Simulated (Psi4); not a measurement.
# AlNH3O (SMILES [NH2][Al][OH]) at UHF/cc-pVTZ

What is the vertical doublet–quartet gap of AlNH3O at UHF/cc-pVTZ? The job is set up through a Python script.

Program for the calculation: Psi4 1.11.

### 1 Starting point

AlNH3O has 6 atoms, charge 0, and is taken as a doublet. SMILES: `[NH2][Al][OH]`. The shape is that of a PBE0-D4/def2-TZVP optimisation. This is one conformer, not always the lowest.

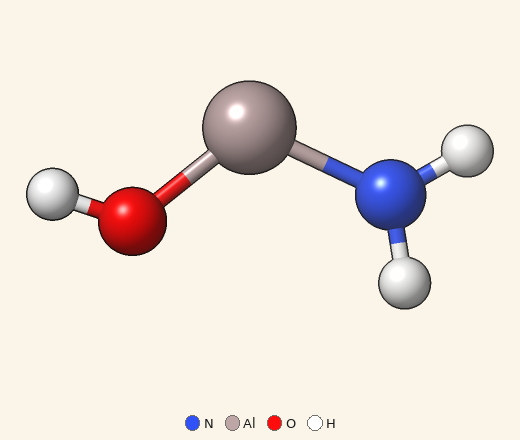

Viewed from a chosen angle; nitrogen blue, aluminium light grey, oxygen red, hydrogen white.

### 2 The energy at UHF/cc-pVTZ

The input, calc.py:

```python
import psi4

psi4.set_memory('1600 MB')
psi4.set_num_threads(1)
psi4.core.set_output_file('psi4.out', False)

mol = psi4.geometry("""
0 2
N     -0.923900     0.240200    -0.760800
Al     0.595200     0.601300     0.070700
O      1.194100    -0.618500     1.101200
H     -1.434300    -0.623600    -0.657200
H     -1.394700     0.861600    -1.396800
H      2.005700    -0.525100     1.596800
units angstrom
symmetry c1
""")

psi4.set_options({
    'reference': 'uhf',
    'puream': True,
    'scf_type': 'pk',
    'maxiter': 100,
})

e_tot = psi4.energy('scf/cc-pVTZ')
print(f'total energy {e_tot:.8f} hartree = {e_tot * 27.211386:.5f} eV')
```

On the command line:

```console
$ python calc.py
```

psi4.out:

```text
=> Loading Basis Set <=

    Name: CC-PVTZ
    Role: ORBITAL
    Keyword: BASIS

         ---------------------------------------------------------
                                   SCF
                              UHF Reference
                        1 Threads,   1525 MiB Core
         ---------------------------------------------------------

  ==> Geometry <==

    Molecular point group: c1
    Full point group: C1

    Geometry (in Angstrom), charge = 0, multiplicity = 2:

       Center              X                  Y                   Z               Mass
    ------------   -----------------  -----------------  -----------------  -----------------
         N           -1.280411442031     0.083452239351    -0.900907630127    14.003074004430
         AL           0.238688557969     0.444552239351    -0.069407630127    26.981538530000
         O            0.837588557969    -0.775247760649     0.961092369873    15.994914619570
         H           -1.790811442031    -0.780347760649    -0.797307630127     1.007825032230
         H           -1.751211442031     0.704852239351    -1.536907630127     1.007825032230
         H            1.649188557969    -0.681847760649     1.456692369873     1.007825032230

  Running in c1 symmetry.

  Rotational constants: A =      1.20143  B =      0.21392  C =      0.18159 [cm^-1]
  Rotational constants: A =  36018.08450  B =   6413.10815  C =   5443.82226 [MHz]
  Nuclear repulsion =   93.731213434316217

  Charge       = 0
  Multiplicity = 2
  Electrons    = 31
  Nalpha       = 16
  Nbeta        = 15

  ==> Algorithm <==

  SCF Algorithm Type is PK.
  DIIS enabled.
  MOM disabled.
  Fractional occupation disabled.
  Guess Type is SAD.
  Energy threshold   = 1.00e-06
  Density threshold  = 1.00e-06
  Integral threshold = 1.00e-12

  ==> Primary Basis <==

  Basis Set: CC-PVTZ
    Blend: CC-PVTZ
    Number of shells: 50
    Number of basis functions: 136
    Number of Cartesian functions: 154
    Spherical Harmonics?: true
    Max angular momentum: 3

  ==> Integral Setup <==

  Using in-core PK algorithm.
   Calculation information:
      Number of atoms:                   6
      Number of AO shells:              50
      Number of primitives:            136
      Number of atomic orbitals:       154
      Number of basis functions:       136

      Integral cutoff                 1.00e-12
      Number of threads:                 1

  Performing in-core PK
  Using 86797172 doubles for integral storage.
  We computed 733788 shell quartets total.
  Whereas there are 813450 unique shell quartets.

  ==> DiskJK: Disk-Based J/K Matrices <==

    J tasked:                  Yes
    K tasked:                  Yes
    wK tasked:                  No
    Memory [MiB]:             1144
    Schwarz Cutoff:          1E-12

  Minimum eigenvalue in the overlap matrix is 1.5781219979E-03.
  Reciprocal condition number of the overlap matrix is 2.6093869057E-04.
    Using symmetric orthogonalization.

  ==> Pre-Iterations <==

  SCF Guess: Superposition of Atomic Densities via on-the-fly atomic UHF (no occupation information).

   -------------------------
    Irrep   Nso     Nmo
   -------------------------
     A        136     136
   -------------------------
    Total     136     136
   -------------------------

  ==> Iterations <==

                        Total Energy        Delta E     RMS |[F,P]|

   @UHF iter SAD:  -371.92201550760728   -3.71922e+02   0.00000e+00
   @UHF iter   1:  -372.87486016487384   -9.52845e-01   5.42055e-03 DIIS/ADIIS
   @UHF iter   2:  -373.01094086952321   -1.36081e-01   3.75214e-03 DIIS/ADIIS
   @UHF iter   3:  -373.10439871119706   -9.34578e-02   3.17823e-04 DIIS/ADIIS
   @UHF iter   4:  -373.10633078769473   -1.93208e-03   1.31194e-04 DIIS/ADIIS
   @UHF iter   5:  -373.10664058782351   -3.09800e-04   4.64264e-05 DIIS
   @UHF iter   6:  -373.10669423085051   -5.36430e-05   1.45940e-05 DIIS
   @UHF iter   7:  -373.10670366501745   -9.43417e-06   4.98376e-06 DIIS
   @UHF iter   8:  -373.10670482872422   -1.16371e-06   1.73311e-06 DIIS
   @UHF iter   9:  -373.10670494338979   -1.14666e-07   5.99581e-07 DIIS
  Energy and wave function converged.

  ==> Post-Iterations <==

   @Spin Contamination Metric:   2.615371778E-03
   @S^2 Expected:                7.500000000E-01
   @S^2 Observed:                7.526153718E-01
   @S   Expected:                5.000000000E-01
   @S   Observed:                5.000000000E-01

    Orbital Energies [Eh]
    ---------------------

    Alpha Occupied:

       1A    -58.469535     2A    -20.528071     3A    -15.518355
       4A     -4.885316     5A     -3.201494     6A     -3.197468
       7A     -3.195914     8A     -1.298526     9A     -1.102992
      10A     -0.676554    11A     -0.633521    12A     -0.573132
      13A     -0.530085    14A     -0.490975    15A     -0.393972
      16A     -0.308464

    Alpha Virtual:

      17A      0.078277    18A      0.118594    19A      0.136612
      20A      0.188655    21A      0.212870    22A      0.230905
      23A      0.248896    24A      0.288636    25A      0.307797
      26A      0.339876    27A      0.346376    28A      0.351126
      29A      0.367078    30A      0.500940    31A      0.541569
      32A      0.593362    33A      0.668430    34A      0.679968
      35A      0.715071    36A      0.725678    37A      0.757452
      38A      0.783974    39A      0.823016    40A      0.838283
      41A      0.846351    42A      0.892502    43A      0.893899
      44A      0.917417    45A      0.926154    46A      0.956544
      47A      0.965154    48A      0.965811    49A      0.996391
      50A      1.056703    51A      1.067523    52A      1.117084
      53A      1.143700    54A      1.213880    55A      1.278202
      56A      1.290969    57A      1.338852    58A      1.409750
      59A      1.413849    60A      1.544402    61A      1.603522
      62A      1.632204    63A      1.712074    64A      1.718181
      65A      1.811022    66A      1.937457    67A      1.960530
      68A      2.007548    69A      2.079892    70A      2.184967
      71A      2.223530    72A      2.242068    73A      2.354802
      74A      2.394358    75A      2.640699    76A      2.696903
      77A      2.793389    78A      3.021862    79A      3.177153
      80A      3.278076    81A      3.335145    82A      3.461979
      83A      3.492509    84A      3.562549    85A      3.569206
      86A      3.573393    87A      3.591170    88A      3.767745
      89A      3.848872    90A      3.887350    91A      3.928265
      92A      4.052762    93A      4.063683    94A      4.118933
      95A      4.128659    96A      4.170734    97A      4.211642
      98A      4.236079    99A      4.268887   100A      4.328629
     101A      4.383863   102A      4.406322   103A      4.538318
     104A      4.552151   105A      4.569911   106A      4.723238
     107A      4.739713   108A      4.755274   109A      4.931138
     110A      5.003142   111A      5.141499   112A      5.227247
     113A      5.332518   114A      5.388127   115A      5.631601
     116A      5.640980   117A      5.825575   118A      5.896658
     119A      5.917654   120A      5.963406   121A      6.065147
     122A      6.092253   123A      6.126947   124A      6.304439
     125A      6.476084   126A      6.953846   127A      7.023124
     128A      7.055641   129A      7.061947   130A      7.141937
     131A      7.169729   132A      7.337308   133A      7.570251
     134A      7.745897   135A     11.813777   136A     12.480680

    Beta Occupied:

       1A    -58.464667     2A    -20.524866     3A    -15.515768
       4A     -4.876078     5A     -3.193594     6A     -3.192743
       7A     -3.187506     8A     -1.288768     9A     -1.097346
      10A     -0.670936    11A     -0.629042    12A     -0.553641
      13A     -0.505751    14A     -0.489720    15A     -0.394902

    Beta Virtual:

      16A      0.044069    17A      0.116644    18A      0.140163
      19A      0.149839    20A      0.198931    21A      0.218988
      22A      0.241620    23A      0.304177    24A      0.322623
      25A      0.331658    26A      0.357852    27A      0.363590
      28A      0.364326    29A      0.378884    30A      0.519299
      31A      0.556277    32A      0.600819    33A      0.674026
      34A      0.689678    35A      0.720093    36A      0.729176
      37A      0.767368    38A      0.793106    39A      0.829672
      40A      0.845191    41A      0.854069    42A      0.903689
      43A      0.913647    44A      0.928392    45A      0.935401
      46A      0.972604    47A      0.979411    48A      0.985427
      49A      1.012699    50A      1.074347    51A      1.078286
      52A      1.120436    53A      1.147905    54A      1.222210
      55A      1.286560    56A      1.295412    57A      1.349912
      58A      1.415458    59A      1.417997    60A      1.547308
      61A      1.607718    62A      1.635216    63A      1.718070
      64A      1.719766    65A      1.814066    66A      1.943675
      67A      1.969163    68A      2.014142    69A      2.083071
      70A      2.196068    71A      2.226322    72A      2.254213
      73A      2.359448    74A      2.403194    75A      2.646625
      76A      2.701052    77A      2.797650    78A      3.023652
      79A      3.179266    80A      3.280006    81A      3.335592
      82A      3.462608    83A      3.492917    84A      3.563266
      85A      3.569395    86A      3.574250    87A      3.591508
      88A      3.769366    89A      3.849375    90A      3.887536
      91A      3.929636    92A      4.053271    93A      4.065440
      94A      4.120637    95A      4.128926    96A      4.172533
      97A      4.212003    98A      4.237651    99A      4.269233
     100A      4.330319   101A      4.387516   102A      4.407554
     103A      4.540523   104A      4.553337   105A      4.570422
     106A      4.724822   107A      4.741690   108A      4.760768
     109A      4.933100   110A      5.005080   111A      5.143871
     112A      5.229677   113A      5.335345   114A      5.390999
     115A      5.634858   116A      5.644285   117A      5.827825
     118A      5.898952   119A      5.920116   120A      5.964230
     121A      6.066204   122A      6.093900   123A      6.127048
     124A      6.305322   125A      6.478314   126A      6.956983
     127A      7.027492   128A      7.059980   129A      7.065496
     130A      7.143171   131A      7.173529   132A      7.338873
     133A      7.573102   134A      7.749273   135A     11.816133
     136A     12.482270

    Final Occupation by Irrep:
              A
    DOCC [    15 ]
    SOCC [     1 ]
    NA   [    16 ]
    NB   [    15 ]

  @UHF Final Energy:  -373.10670494338979

   => Energetics <=

    Nuclear Repulsion Energy =             93.7312134343162171
    One-Electron Energy =                -704.0861727502231133
    Two-Electron Energy =                 237.2482543725170387
    Total Energy =                       -373.1067049433897864

  UHF NO Occupations:
  HONO-2 :   14  A 1.9995219
  HONO-1 :   15  A 1.9993970
  HONO-0 :   16  A 1.0000000
  LUNO+0 :   17  A 0.0006030
  LUNO+1 :   18  A 0.0004781
  LUNO+2 :   19  A 0.0001766
  LUNO+3 :   20  A 0.0000147

Computation Completed

Properties will be evaluated at   0.000000,   0.000000,   0.000000 [a0]

Properties computed using the SCF density matrix

 Multipole Moments:

 ------------------------------------------------------------------------------------
     Multipole            Electronic (a.u.)      Nuclear  (a.u.)        Total (a.u.)
 ------------------------------------------------------------------------------------

 L = 1.  Multiply by 2.5417464519 to convert [e a0] to [Debye]
 Dipole X            :          2.0743681           -1.9880953            0.0862728
 Dipole Y            :          1.4621459           -1.1262401            0.3359058
 Dipole Z            :          0.6355482           -0.7510462           -0.1154980
 Magnitude           :                                                    0.3655346

 ------------------------------------------------------------------------------------

	total time  =         11 seconds =       0.18 minutes
```

Standard output:

```text
total energy -373.10670494 hartree = -10152.75057 eV
```

Run time: 11 s. Hardware: 1 thread of Intel Xeon at 2.60GHz (Ice Lake), shared host; peak memory 1 GiB.

(Continued in part 2 of 2.)
